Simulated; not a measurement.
# Distances in B₂O₃ glass

A B₂O₃ glass at 1.80 g/cm³. The cell comes from a melt at 3000 K, run with Guillot and Sator's pair potential (2007) with the boron terms of Wang and co-workers (2018) and cooled to 300 K at 10 K/ps. After that the atoms were relaxed with r²SCAN in the fixed cell. At this density r²SCAN finds a pressure of −1.8 GPa: the cell would rather shrink. g(r) compares the number of pairs at each distance with that of a uniform spread of atoms, here smoothed by 0.05 Å.

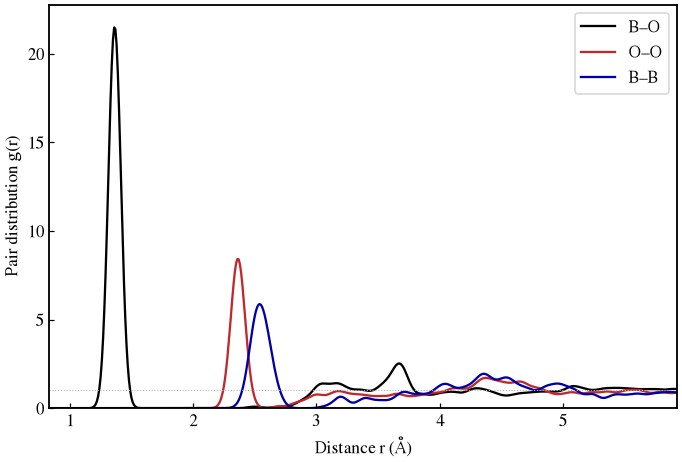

The B–O bonds average 1.37 Å, with a spread of 0.01 Å, and no B–O pair lies between 1.40 and 2.48 Å, so neighbours can be counted without a choice of cutoff: every B atom has three. Real B₂O₃ glass holds many flat rings of three boron atoms (boroxol rings); in this cell there are none. The curves end at 5.9 Å, half the width of the periodic box.

Values given without a source come from calculations.

Cost of the run (relaxation of atoms, r2SCAN, B2O3, 130 atoms, k-mesh 1×1×1, cutoff 500 eV): 28 min of wall time on 4 threads of Arm Neoverse V2, shared host.
